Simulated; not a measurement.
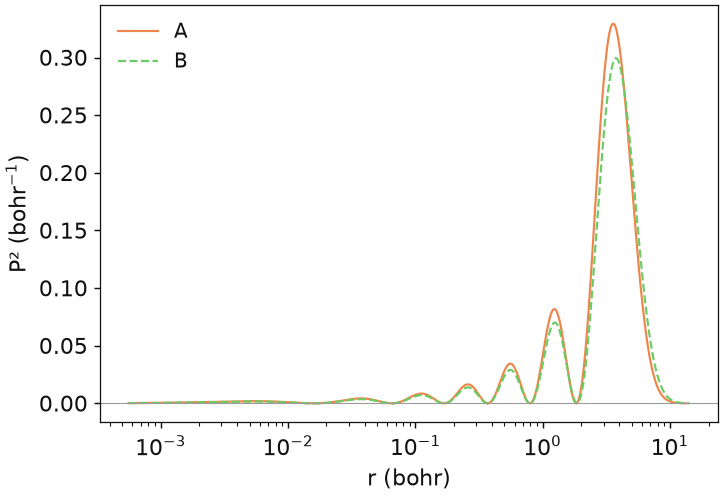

Atomic thorium (Th) was computed in two configurations: [Rn] 5f1 6d2 7s1; [Rn] 6d2 7s2. All numbers are computed, not measured: scalar-relativistic Kohn-Sham, r2SCAN, spin-unpolarised, spherical densities, finite nucleus (the in-house radial solver).

The plot shows P² of the 7s orbital in both runs (large components where relativistic).

Q: Assign A and B.

Answer: A is [Rn] 6d2 7s2 (⟨r⟩ = 4.10 bohr, eigenvalue −4.52 eV); B is [Rn] 5f1 6d2 7s1 (⟨r⟩ = 4.38 bohr, eigenvalue −3.68 eV). The orbital is smaller where the other electrons screen the nucleus less.

Timing: of two timed runs behind this, the shorter took 0.13 s of wall time and the longer 0.21 s, on one thread (processor not recorded).
